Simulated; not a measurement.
# H on Ta(100): the work function

The potential energy of an electron, averaged over planes parallel to the surface, for a clean slab of Ta(100) and one with H on its upper face (RPBE). Zero is each slab's Fermi level.

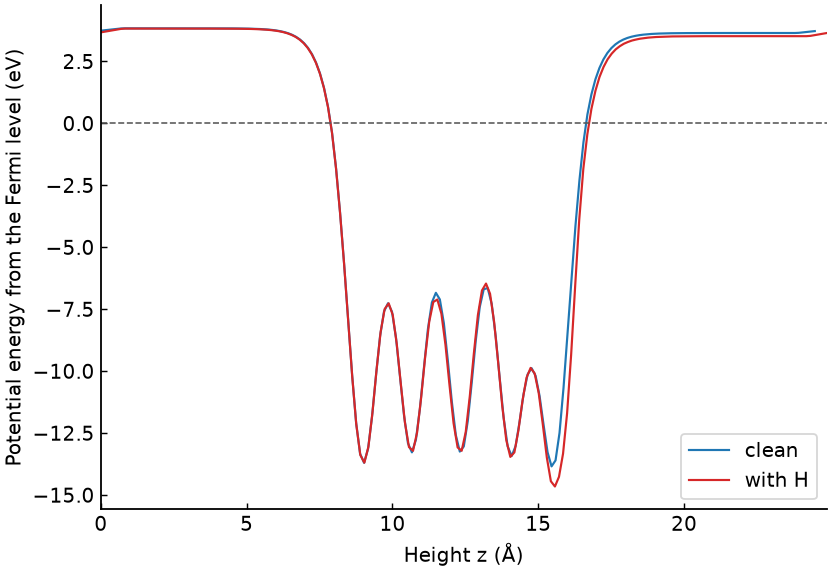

There is one H atom to 11.0 Å² of surface. H lowers the work function of the covered face from 3.65 to 3.52 eV; the bare lower face of the same slab stays at 3.83 eV. A drop means that the layer carries a dipole with its positive end outwards, of 0.01 e Å for each adsorbate. The slopes at the cell's edges are the counter-step of the dipole correction.

Values given without a source come from calculations.

Wall times of the underlying runs (relaxation of atoms, RPBE, k-mesh 9×9×1, cutoff 420 eV), all on 4 threads of Arm Neoverse V2, shared host:

| formula | atoms | wall time |
| --- | --- | --- |
| Ta | 5 | 12 s |
| Ta5H | 6 | 24 s |
